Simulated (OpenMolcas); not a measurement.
## Run report: AlH₃F, single-point calculation (part 1 of 2)

The run: single-point calculation of AlH₃F, multiplicity 2. Method and program: MRCI/STO-3G (OpenMolcas 26.06).

The geometry comes from this level: GFN2-xTB.

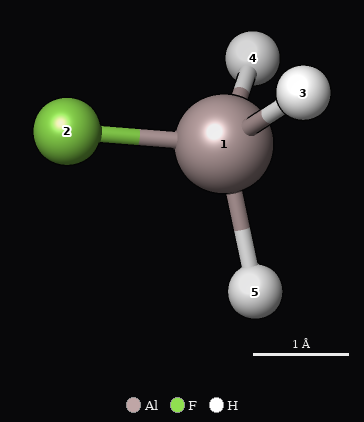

*The structure (ball-and-stick view, seen at a tilt; atoms are numbered from 1 in the order of the input). Sticks mark near contacts.*

Bond lengths as drawn: Al–F 1.70 Å and Al–H 1.61 Å.

## The input
```
&GATEWAY
 BASLIB=$CurrDir
 COORD
 5
 angstrom
 Al      -0.000570       0.000210      -0.037540
 F        0.011440      -0.019350       1.657940
 H        1.529880       0.011490      -0.550320
 H       -0.774560       1.332620      -0.519830
 H       -0.766190      -1.324970      -0.550240
 BASIS=STO-3G
 GROUP=NoSym

&SEWARD

&RASSCF
 FILEORB=$CurrDir/step2.RasOrb
 SPIN=2
 NACTEL=3 0 0
 INACTIVE=11
 RAS2=3
 ORBLISTING=Nothing

&MOTRA
 LUMORB
 FROZEN=6

&GUGA
 ELECTRONS=13
 SPIN=2
 INACTIVE=5
 ACTIVE=3
 CIALL=1

&MRCI
 SDCI
```

Run on 1 thread of Intel Xeon (Sapphire Rapids), 16 GiB of memory available, shared host.

Launched with:
```bash
export MOLCAS_MEM=1860
pymolcas step5.inp > step5.log
```

## Output
```
--- Start Module: gateway ---

                                              &GATEWAY

                       available to each process: 1.9 GB of memory, 1 thread

 Basis Set     1 Label: AL.STO-3G
 Basis set is read from library:.
 basistype.tbl is not found

 Basis Set     2 Label: F.STO-3G
 Basis set is read from library:.
 basistype.tbl is not found

 Basis Set     3 Label: H.STO-3G
 Basis set is read from library:.
 basistype.tbl is not found

++    Symmetry information:
      ---------------------

                    Character Table for C1

                             E
                    a        1  x, y, xy, Rz, z, xz, Ry, yz, Rx, I
--

++    Basis set information:
      ----------------------

      Basis set label: AL.STO-3G.........

      Electronic valence basis set:
      ------------------
      Associated Effective Charge  13.000000 au
      Associated Actual Charge     13.000000 au
      Nuclear Model: Point charge

      Shell  nPrim  nBasis  Cartesian Spherical Contaminant
         s       9       3        X
         p       6       2        X

      Basis set label: F.STO-3G.........

      Electronic valence basis set:
      ------------------
      Associated Effective Charge   9.000000 au
      Associated Actual Charge      9.000000 au
      Nuclear Model: Point charge

      Shell  nPrim  nBasis  Cartesian Spherical Contaminant
         s       6       2        X
         p       3       1        X

      Basis set label: H.STO-3G.........

      Electronic valence basis set:
      ------------------
      Associated Effective Charge   1.000000 au
      Associated Actual Charge      1.000000 au
      Nuclear Model: Point charge

      Shell  nPrim  nBasis  Cartesian Spherical Contaminant
         s       3       1        X
--

++    Molecular structure info:
      -------------------------

                    ************************************************
                    **** Cartesian Coordinates / bohr, angstrom ****
                    ************************************************

     Center  Label                x              y              z                     x              y              z
        1      AL1             -0.001077       0.000397      -0.070940             -0.000570       0.000210      -0.037540
        2      F2               0.021618      -0.036566       3.133053              0.011440      -0.019350       1.657940
        3      H3               2.891054       0.021713      -1.039954              1.529880       0.011490      -0.550320
        4      H4              -1.463706       2.518287      -0.982336             -0.774560       1.332620      -0.519830
        5      H5              -1.447889      -2.503830      -1.039803             -0.766190      -1.324970      -0.550240

                    ***************************************
                    *    InterNuclear Distances / bohr    *
                    ***************************************

               1 AL1           2 F2            3 H3            4 H4            5 H5
    1 AL1      0.000000
    2 F2       3.204286        0.000000
    3 H3       3.050224        5.064686        0.000000
    4 H4       3.051180        5.066546        5.019974        0.000000
    5 H5       3.050101        5.065527        5.020438        5.022471        0.000000

                    *******************************************
                    *    InterNuclear Distances / angstrom    *
                    *******************************************

               1 AL1           2 F2            3 H3            4 H4            5 H5
    1 AL1      0.000000
    2 F2       1.695635        0.000000
    3 H3       1.614109        2.680116        0.000000
    4 H4       1.614615        2.681101        2.656456        0.000000
    5 H5       1.614044        2.680562        2.656701        2.657777        0.000000
--

            Nuclear Potential Energy             55.22595267 au

--- Stop Module: gateway /rc=_RC_ALL_IS_WELL_ ---

--- Start Module: seward ---

                                              &SEWARD

                       available to each process: 1.9 GB of memory, 1 thread

               SEWARD will generate:
                  Multipole Moment integrals up to order  2
                  Kinetic Energy integrals
                  Nuclear Attraction integrals (point charge)
                  One-Electron Hamiltonian integrals
                  Velocity integrals
                  Orbital angular momentum around (  0.0074  -0.0132   1.1126 )
                  Velocity quadrupole around (  0.0074  -0.0132   1.1126 )
                  Two-Electron Repulsion integrals

                   Integrals are discarded if absolute value <: 1.00E-14
                   Integral cutoff threshold is set to       <: 1.00E-16

            Nuclear Potential Energy             55.22595267 au

      Basis set specifications :
      Symmetry species         a
      Basis functions           17

--- Stop Module: seward /rc=_RC_ALL_IS_WELL_ ---

--- Start Module: rasscf ---

                                              &RASSCF

                       available to each process: 1.9 GB of memory, 1 thread

      Header of the ONEINT file:
      --------------------------

      OrdInt status: non-squared

      Cartesian coordinates in angstrom:
      -----------------------------------------------------
      No.  Label        X            Y            Z
      -----------------------------------------------------
       1   AL1       -0.00057000   0.00021000  -0.03754000
       2   F2         0.01144000  -0.01935000   1.65794000
       3   H3         1.52988000   0.01149000  -0.55032000
       4   H4        -0.77456000   1.33262000  -0.51983000
       5   H5        -0.76619000  -1.32497000  -0.55024000
      -----------------------------------------------------
      Nuclear repulsion energy =   55.22595267

++    Wave function specifications:
      -----------------------------

      Number of closed shell electrons          22
      Number of electrons in active shells       3
      Max number of holes in RAS1 space          0
      Max nr of electrons in RAS3 space          0
      Number of inactive orbitals               11
      Number of active orbitals                  3
      Number of secondary orbitals               3
      Spin quantum number                      0.5
      State symmetry                             1
--

++    Orbital specifications:
      -----------------------

      Symmetry species                           1
                                                 a
      Frozen orbitals                            0
      Inactive orbitals                         11
      Active orbitals                            3
      RAS1 orbitals                              0
      RAS2 orbitals                              3
      RAS3 orbitals                              0
      Secondary orbitals                         3
      Deleted orbitals                           0
      Number of basis functions                 17
--

++    CI expansion specifications:
      ----------------------------

      Number of CSFs                             8
      Number of determinants                     9
      Number of root(s) required                 1
      Root chosen for geometry opt.              1
      CI root used                               1

      highest root included in the CI            1
      max. size of the explicit Hamiltonian      8
--

++    Optimization specifications:
      ----------------------------

      RASSCF algorithm: Conventional
      Maximum number of macro iterations       200
      Maximum number of SX iterations          100
      Threshold for RASSCF energy            1.000E-08
      Threshold for max MO rotation          1.000E-01
      Threshold for max BLB element          1.000E-04
      Level shift parameter                  5.000E-01
      Make Quasi-Newton update
--

      The MO-coefficients are taken from the file:
      step2.RasOrb
      Title: RASSCF average (pseudo-natural) orbitals

      Total molecular charge    0.00

      ************************************************************************************************************************
      *                                            Wave function control section                                             *
      ************************************************************************************************************************

                                         RASSCF iterations: Energy and convergence statistics
                                         ----------------------------------------------------

          iter iter root      energy       change     param      element    value   shift minimum  type update hh:mm:ss
 Nr of preliminary CI iterations:   1
        1   1    3    1  -338.70029427    0.00E+00  -7.60E-06   10  15 1 -5.19E-06   0.56   0.00    SX    NO    0:00:00
        2   1    3    1  -338.70029427   -5.55E-11  -3.76E-06   10  15 1 -2.74E-06   0.56   0.00    SX    NO    0:00:00
        3   1    2    1  -338.70029427   -1.71E-11   2.26E-06   10  15 1 -1.53E-06   0.56   0.00    SX    NO    0:00:00
        4   1    2    1  -338.70029427   -5.23E-12   1.40E-06   10  15 1 -8.33E-07   0.56   0.00    SX    NO    0:00:00
      Convergence after  4 iterations
        5   1    2    1  -338.70029427   -1.59E-12   1.40E-06   10  15 1 -4.60E-07   0.56   0.00    SX    NO    0:00:00

      ************************************************************************************************************************
                                                      Wave function printout:
                       occupation of active orbitals, and spin coupling of open shells (u,d: Spin up or down)
      ************************************************************************************************************************

      Note: transformation to natural orbitals
      has been made, which may change the order of the CSFs.

      printout of CI-coefficients larger than  0.05 for root  1
      energy=    -338.700294
      conf/sym  111     Coeff  Weight
             1  2u0  -0.99134 0.98275
             8  0u2  -0.11127 0.01238

      Natural orbitals and occupation numbers for root  1
      sym 1:   1.968561   1.001091   0.030348

      ************************************************************************************************************************
      *                                                    Final results                                                     *
      ************************************************************************************************************************

++    Final optimization conditions:
      ------------------------------

      Average CI energy                            -338.70029427
      RASSCF energy for state  1                   -338.70029427
      Super-CI energy                                -0.00000000
      RASSCF energy change                           -0.00000000
      Max change in MO coefficients               1.177E-06
      Max non-diagonal density matrix element     1.397E-06
      Maximum BLB matrix element                 -4.605E-07
      (orbital pair  10,  15 in symmetry   1)
      Norm of electronic gradient            7.951E-07
--

      Final state energy(ies):
      ------------------------

::    RASSCF root number  1 Total energy:   -338.70029427
      Von Neumann Entropy (Root   1) =  0.61394

      Mulliken population analysis for root number:  1
      -----------------------------------------------

++    Molecular charges:
      ------------------

      Mulliken charges per centre
      ---------------------------

                AL1     F2      H3      H4      H5
      Total   12.2574  8.8698  1.3118  1.3119  1.2491

      N-E      0.7426  0.1302 -0.3118 -0.3119 -0.2491

      Total electronic charge=   25.000000

      Total            charge=   -0.000000
--

      Expectation values of various properties for root number:  1
      -----------------------------------------------------------

++    Molecular properties:
      ---------------------

      Charge (e):
                      =   -0.0000
      Dipole Moment (debye):
      Origin of the operator (angstrom)=    0.0039   -0.0070    0.5888
                   X= -1.7342E-01               Y= -3.9510E-01               Z=  3.9636E+00           Total=  3.9870E+00
      Quadrupole Moment (debye*angstrom):
      Origin of the operator (angstrom)=    0.0039   -0.0070    0.5888
                  XX= -1.9410E+01              XY=  5.2975E-01              XZ=  2.8474E-01              YY= -1.8810E+01
                  YZ=  4.5508E-01              ZZ= -1.7864E+01
      In traceless form (debye*angstrom)
                  XX= -1.0728E+00              XY=  7.9462E-01              XZ=  4.2711E-01              YY= -1.7306E-01
                  YZ=  6.8262E-01              ZZ=  1.2458E+00
--

      Mulliken spin population analysis for root number:  1
      ---------------------------------------------------

++    Molecular charges:
      ------------------

      Mulliken spin population per centre
      ---------------------------

                AL1     F2      H3      H4      H5
      Total   -0.0397  0.9398  0.0067  0.0066  0.0866

      Total electronic spin=    1.000000
--

      Average orbitals are written to the RASORB file
      Natural orbitals for root   1 are written to the RASORB.1 file
      Spin density orbitals for root   1 are written to the SPDORB.1 file

--- Stop Module: rasscf /rc=_RC_ALL_IS_WELL_ ---

--- Start Module: motra ---

                                               &MOTRA

                       available to each process: 1.9 GB of memory, 1 thread

      *** WARNING: Default frozen orbitals is overwritten by user input.
      *** Default values:   3

      Header of the integral files:

      Header of MO coefficients source file:
      * RASSCF average (pseudo-natural) orbitals

      Cartesian coordinates in angstrom:
      -----------------------------------------------------
      No.  Label        X            Y            Z
      -----------------------------------------------------
       1   AL1       -0.00057000   0.00021000  -0.03754000
       2   F2         0.01144000  -0.01935000   1.65794000
       3   H3         1.52988000   0.01149000  -0.55032000
       4   H4        -0.77456000   1.33262000  -0.51983000
       5   H5        -0.76619000  -1.32497000  -0.55024000
      -----------------------------------------------------
      Nuclear repulsion energy =   55.22595267

      Orbital specifications:
      -----------------------

      Symmetry species:              1
      Number of basis functions:    17
      Frozen orbitals:               6
      Deleted orbitals:              0
      Number of orbitals used:      11

       SYMMETRY  BASIS FUNCTIONS       ORBITALS      INTEGRALS   CPU(SEC)  I/O(SEC)
        1 1 1 1   17  17  17  17    11  11  11  11        2211       0.00      0.00

       TOTAL CPU TIME(SEC)    0.00TOTAL I/O TIME(SEC)    0.00

--- Stop Module: motra /rc=_RC_ALL_IS_WELL_ ---

--- Start Module: guga ---

                                               &GUGA

                       available to each process: 1.9 GB of memory, 1 thread
```

Cost: the OpenMolcas run behind this (5 atoms in its input) took 2.2 s of wall time on one thread of Intel Xeon Platinum 8488C (Sapphire Rapids). The machine was shared with other jobs.
